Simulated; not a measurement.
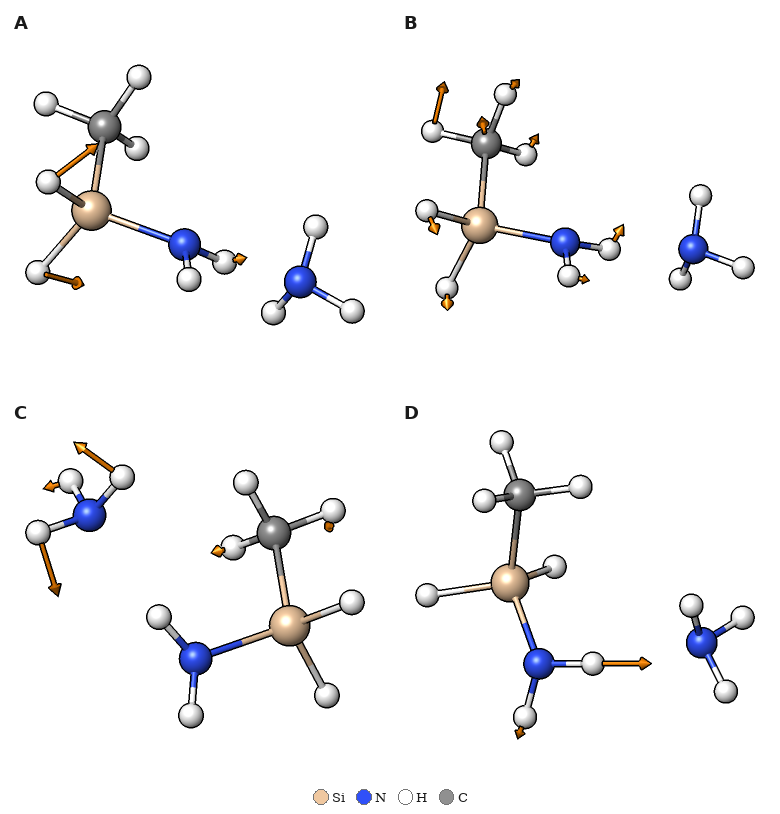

4 normal modes of one molecule or complex, as arrows. Harmonic vibrations computed with RKS PBE0-D4/def2-TZVP at a stationary point of the same level.

### Match the panels to the wavenumbers 209 cm⁻¹, 685 cm⁻¹, 985 cm⁻¹, 3453 cm⁻¹.

A: 985 cm⁻¹, H–Si–H bending
B: 685 cm⁻¹
C: 209 cm⁻¹
D: 3453 cm⁻¹, N–H stretching

The PBE0-D4/def2-TZVP vibrational analysis behind this (14 atoms in its input) took 86 s of wall time on 8 threads of Arm Neoverse V1. The host was shared with other jobs. The program was a development build.
